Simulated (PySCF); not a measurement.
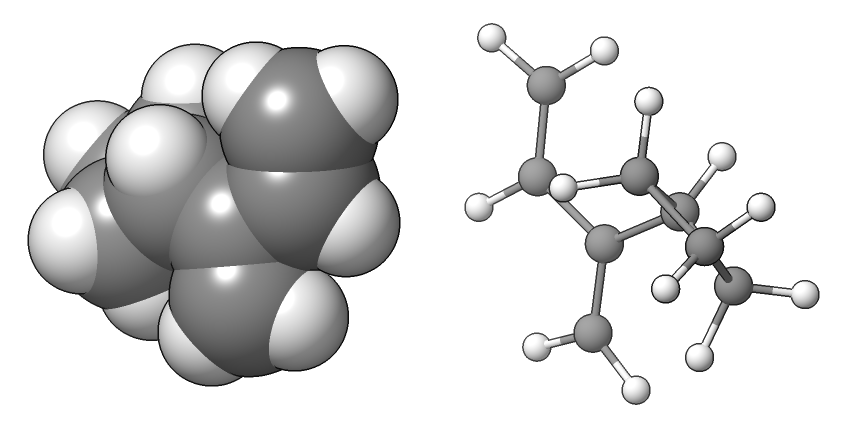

Both panels show the same species. Colours: carbon grey, hydrogen white.

Geometry: a frame of a GFN2-xTB molecular-dynamics simulation, not a minimum.

What does the picture show?

Formula C8H12. SMILES: `C=CC(=C)C1CCC1`. Independent rings (smallest set): 1 of 4 members. Among its groups: alkene. Coordination, clear cases only: 4 C trigonal planar.

Time and hardware: the PBE0/pcSseg-1 NMR shielding run behind this (20 atoms in its input) needed 48 s of wall time on one thread (processor not recorded).
